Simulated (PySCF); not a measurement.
Input

```
{"job": {"kind": "uv", "xc": "B3LYP", "basis": "def2-SVPD", "nstates": 8, "ntriplets": 3}, "charge": 0, "multiplicity": 1}
P      3.947753     0.560218    -0.227370
C      2.406995     0.343105    -0.140006
C      1.022570     0.146251    -0.060318
C      0.155418     1.241179     0.039847
C     -1.207303     1.039544     0.117827
C     -1.726991    -0.245818     0.095497
C     -0.875336    -1.335785    -0.002335
C      0.489528    -1.148465    -0.077999
H      0.566811     2.240175     0.055395
H     -1.869788     1.889217     0.197297
H     -2.794180    -0.398051     0.154277
H     -1.278978    -2.337685    -0.018633
H      1.159113    -1.993399    -0.151205
```

Run with:

```sh
OMP_NUM_THREADS=1 python probes_run.py task.json out
```

Geometry: GFN2-xTB.

Level of theory: B3LYP/def2-SVPD, SCF density, gas phase (PySCF 2.14.0).

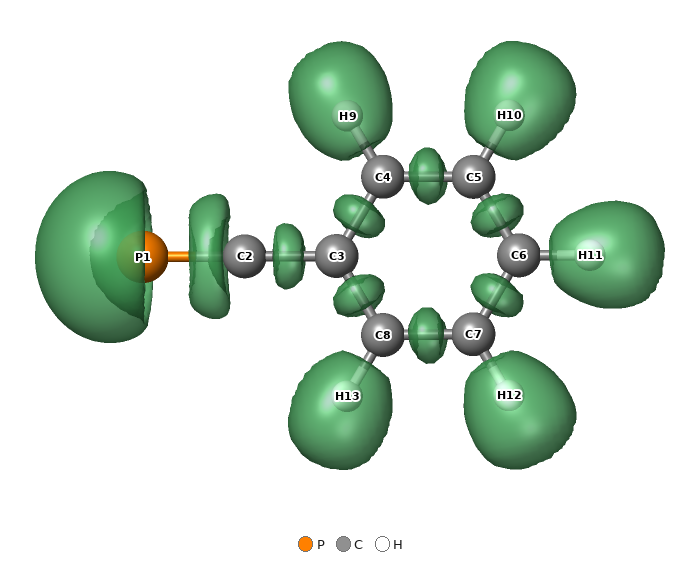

C7H5P (SMILES P#Cc1ccccc1). Isosurface of the ELF at 0.8 (green), seen across its widest extent. Core shells and regions of very low density are left out.

Q: What do the ELF domains correspond to?

A: At this value the surface marks out seven regions between bonded C–C atoms (shared pairs), one region between bonded C–P atoms (shared pairs), five regions around hydrogen nuclei and one lobe on P, pointing away from the bonds (lone pairs).

Values along some short contacts:
C–C (1.38 Å): the ELF peaks at about 0.95 between the atoms: localised, covalent bonding. C–P (1.56 Å): the ELF peaks at about 0.85 between the atoms (localised, covalent bonding).

Cost: the TDDFT B3LYP/def2-SVPD run behind this (13 atoms in its input) took 93 s of wall time on one thread (processor not recorded).
